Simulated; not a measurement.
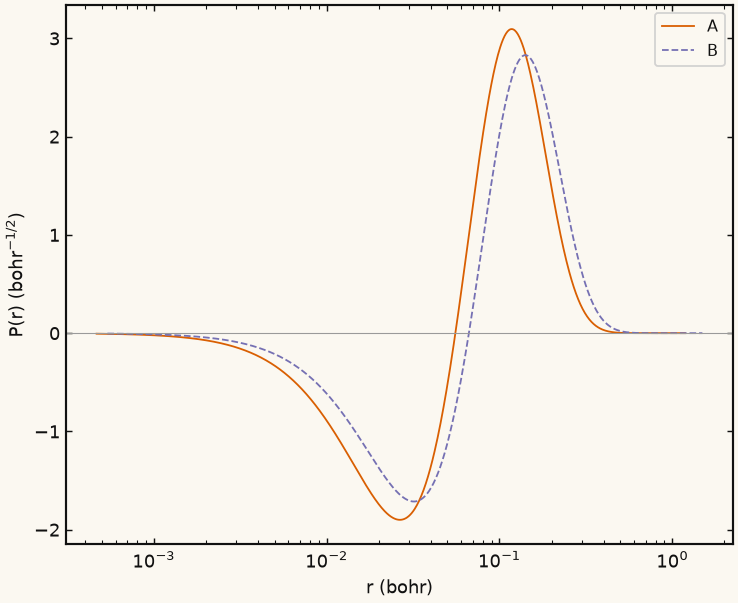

Two nuclei with the same 38 electrons, [Kr] 5s2, were computed: Hs⁷⁰⁺; Np⁵⁵⁺. Computed with the in-house radial solver: Dirac Kohn-Sham, BLYP, spin-unpolarised, spherical densities, finite nucleus.

The plot shows P(r) = r R(r) of the 3p3/2 orbital in both runs (large components where relativistic).

Which curve belongs to which run?

A is Hs⁷⁰⁺ (⟨r⟩ = 0.126 bohr, eigenvalue −10.98 keV); B is Np⁵⁵⁺ (⟨r⟩ = 0.152 bohr, eigenvalue −7307 eV). The larger nuclear charge pulls the orbital in.

Two timed runs behind this took 0.11 s of wall time each, on one thread (processor not recorded).
